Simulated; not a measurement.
The crystal is WSSe/WSSe (bilayer of trigonal-prismatic sheets).

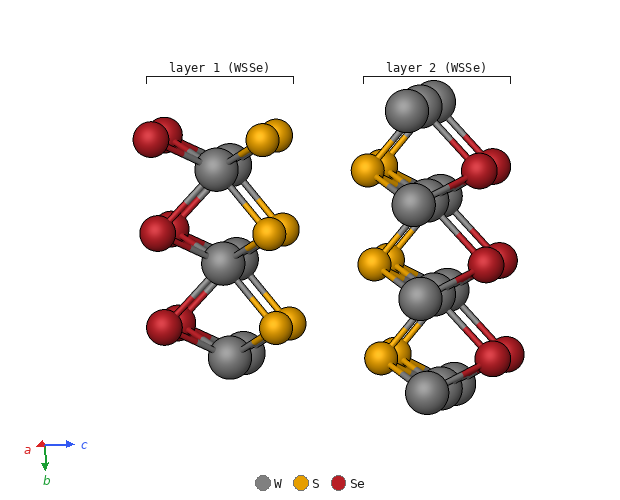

The structure (tungsten grey, sulfur orange, selenium red). Bonds to atoms that aren't drawn are left out. 2×3×1 cells are drawn. Some periodic images of atoms are drawn too.

The cell holds 6 atoms: 2 W, 2 S and 2 Se. Its edges and angles: a = 3.221 Å, b = 3.221 Å, c = 42.000 Å, α = 90.0°, β = 90.0°, γ = 120.0°. Regions: layer 1 (WSSe), 3 atoms (1 W, 1 S and 1 Se); layer 2 (WSSe), 3 atoms (1 W, 1 S and 1 Se). Vacuum lies along c.

```xyz
6
Lattice="3.2206 0.0000 0.0000 -1.6103 2.7891 0.0000 0.0000 0.0000 42.0000" Properties=species:S:1:pos:R:3
W     0.0000    1.8594   18.0231
S     1.6103    0.9297   19.5628
Se    1.6103    0.9297   16.3055
W     0.0000    0.0000   23.9762
S     0.0000    1.8594   22.4375
Se    0.0000    1.8594   25.6945
```

The structure was relaxed with PBE-D3(BJ). At the settings of the band run the largest force is still 0.13 eV/Å. The runs that relaxed it are not among those shown. Spin-orbit coupling is left out unless a run names it.

Gaps computed with an electronic-structure code without a self-energy: PBE 1.02 eV and PBE+SOC 0.91 eV.

**Question.** What gap should G0W0 on PBE give (6×6×1 mesh, 556 empty bands, screening to 75 eV, PAW set soft_1 files)?

About 1.50 eV: on its mesh the run moves the gap from 1.03 eV by +0.47 eV. Spin-orbit coupling is not in that value; its −0.11 eV at the PBE level would bring it to about 1.38 eV. Bands and cutoff are finite, so the gap is not at the basis limit. The miss can reach some tenths of an eV and take either sign; the mesh is an error of its own. The mesh in the plane is coarse for a sheet; gap and any exciton binding can still move on denser ones. The many-body steps are scalar-relativistic: spin-orbit coupling is not in them.

Measured cost of the runs behind these results (WSeS, 6 atoms, cutoff 420 eV), all on 4 threads of Arm Neoverse V1, shared host:

| run | level | k-mesh | empty bands | screening cutoff | frequencies | wall time |
| --- | --- | --- | --- | --- | --- | --- |
| SCF and bands | PBE | 9×9×1 | – | – | – | 15 s |
| G0W0 | PBE | 6×6×1 | 556 | 75 eV | contour deformation | 11 min |
| SCF and bands | PBE, spin-orbit | 9×9×1 | – | – | – | 66 s |

[Paths, hosts, dates, memory and timing lines, banners, echoed tables and standing remarks are left out of the program output.]

[Logs are printed without paths, hosts, clocks, repeated set-up lines and the standing remarks that a program may print on its own settings, such as how far it seeks lower states.]

[Runs of the session that timed out or met a known fault of the program may be left out.]

[Cells called generated may have been cut or substituted from an entry of the Crystallography Open Database or the Materials Project.]

[Hosts, paths, dates, database ids (printed as entryN), source tags and the programs' standing remarks are cut or masked in the printed files.]
